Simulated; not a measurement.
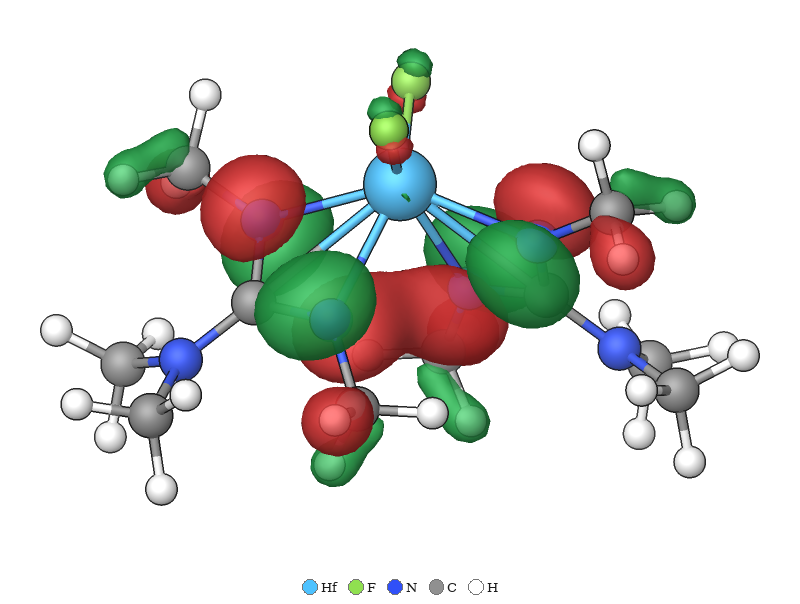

Figure. C$_{10}$H$_{24}$F$_{2}$HfN$_{6}$ (charge +1, doublet). The HOMO (β) at ±0.1 Å⁻³ᐟ² (green and red are the two phases), seen at a tilt.

Geometry: r2SCAN-D4/def2-SVP; core potentials replace the inner electrons of Hf.

These are results of UKS PBE0-D4/def2-TZVP, not measurements.

```json
{"atom": "Hf", "x (Å)": "1.4066", "y (Å)": "-0.0024", "z (Å)": "1.4062"}
{"atom": "F", "x (Å)": "1.2481", "y (Å)": "-0.5984", "z (Å)": "3.2297"}
{"atom": "F", "x (Å)": "3.2319", "y (Å)": "0.5888", "z (Å)": "1.2494"}
{"atom": "N", "x (Å)": "-0.8154", "y (Å)": "0.4078", "z (Å)": "1.0777"}
{"atom": "C", "x (Å)": "-1.9759", "y (Å)": "-0.2975", "z (Å)": "0.6136"}
{"atom": "C", "x (Å)": "-0.6817", "y (Å)": "1.7600", "z (Å)": "1.0613"}
{"atom": "N", "x (Å)": "-1.7038", "y (Å)": "2.6401", "z (Å)": "0.9100"}
{"atom": "C", "x (Å)": "-3.0241", "y (Å)": "2.4025", "z (Å)": "1.4830"}
{"atom": "C", "x (Å)": "-1.5325", "y (Å)": "3.9297", "z (Å)": "0.2533"}
{"atom": "N", "x (Å)": "0.6223", "y (Å)": "2.0726", "z (Å)": "1.2019"}
{"atom": "C", "x (Å)": "1.1326", "y (Å)": "3.3741", "z (Å)": "1.5677"}
{"atom": "H", "x (Å)": "-2.5289", "y (Å)": "0.2570", "z (Å)": "-0.1647"}
{"atom": "H", "x (Å)": "-2.6793", "y (Å)": "-0.5246", "z (Å)": "1.4359"}
{"atom": "H", "x (Å)": "-1.6567", "y (Å)": "-1.2724", "z (Å)": "0.2096"}
{"atom": "H", "x (Å)": "-2.9980", "y (Å)": "1.5529", "z (Å)": "2.1741"}
{"atom": "H", "x (Å)": "-3.3199", "y (Å)": "3.2921", "z (Å)": "2.0629"}
{"atom": "H", "x (Å)": "-3.7887", "y (Å)": "2.2272", "z (Å)": "0.7078"}
{"atom": "H", "x (Å)": "-0.6127", "y (Å)": "3.9388", "z (Å)": "-0.3422"}
{"atom": "H", "x (Å)": "-1.5151", "y (Å)": "4.7694", "z (Å)": "0.9682"}
{"atom": "H", "x (Å)": "-2.3803", "y (Å)": "4.0830", "z (Å)": "-0.4341"}
{"atom": "H", "x (Å)": "2.0808", "y (Å)": "3.2391", "z (Å)": "2.1085"}
{"atom": "H", "x (Å)": "1.3609", "y (Å)": "3.9996", "z (Å)": "0.6874"}
{"atom": "H", "x (Å)": "0.4291", "y (Å)": "3.9253", "z (Å)": "2.2128"}
{"atom": "N", "x (Å)": "1.1944", "y (Å)": "-2.0757", "z (Å)": "0.6183"}
{"atom": "C", "x (Å)": "1.5507", "y (Å)": "-3.3799", "z (Å)": "1.1282"}
{"atom": "C", "x (Å)": "1.0585", "y (Å)": "-1.7607", "z (Å)": "-0.6856"}
{"atom": "N", "x (Å)": "0.9046", "y (Å)": "-2.6385", "z (Å)": "-1.7092"}
{"atom": "C", "x (Å)": "0.2403", "y (Å)": "-3.9247", "z (Å)": "-1.5415"}
{"atom": "C", "x (Å)": "1.4823", "y (Å)": "-2.4023", "z (Å)": "-3.0278"}
{"atom": "N", "x (Å)": "1.0822", "y (Å)": "-0.4084", "z (Å)": "-0.8173"}
{"atom": "C", "x (Å)": "0.6247", "y (Å)": "0.3011", "z (Å)": "-1.9778"}
{"atom": "H", "x (Å)": "2.1938", "y (Å)": "-3.9346", "z (Å)": "0.4256"}
{"atom": "H", "x (Å)": "0.6658", "y (Å)": "-3.9999", "z (Å)": "1.3539"}
{"atom": "H", "x (Å)": "2.0902", "y (Å)": "-3.2492", "z (Å)": "2.0777"}
{"atom": "H", "x (Å)": "-0.3572", "y (Å)": "-3.9320", "z (Å)": "-0.6229"}
{"atom": "H", "x (Å)": "-0.4461", "y (Å)": "-4.0728", "z (Å)": "-2.3910"}
{"atom": "H", "x (Å)": "0.9504", "y (Å)": "-4.7684", "z (Å)": "-1.5239"}
{"atom": "H", "x (Å)": "2.1779", "y (Å)": "-1.5565", "z (Å)": "-2.9989"}
{"atom": "H", "x (Å)": "0.7100", "y (Å)": "-2.2218", "z (Å)": "-3.7941"}
{"atom": "H", "x (Å)": "2.0581", "y (Å)": "-3.2947", "z (Å)": "-3.3233"}
{"atom": "H", "x (Å)": "0.2247", "y (Å)": "1.2774", "z (Å)": "-1.6581"}
{"atom": "H", "x (Å)": "1.4500", "y (Å)": "0.5254", "z (Å)": "-2.6785"}
{"atom": "H", "x (Å)": "-0.1547", "y (Å)": "-0.2487", "z (Å)": "-2.5339"}
```

What is the character of this orbital?

Answer. By Hirshfeld shares it lies mainly on N4 (about 15 %), N30 (about 15 %), N24 (about 15 %) and N10 (about 15 %). Its energy is −9.66 eV.

Timing: the PBE0-D4/def2-TZVP single point behind this (43 atoms in its input) needed 11 s of wall time on one NVIDIA H100 GPU, with 2 threads of AMD EPYC 7R13. Launch command: `dft run in.yaml --threads 2 --pin off --events-out ev --progress --plain --max-ram 32768MiB --backend cuda --devices 0, --max-vram 18GiB`. The host and GPU were shared with other jobs. The program was a development build.
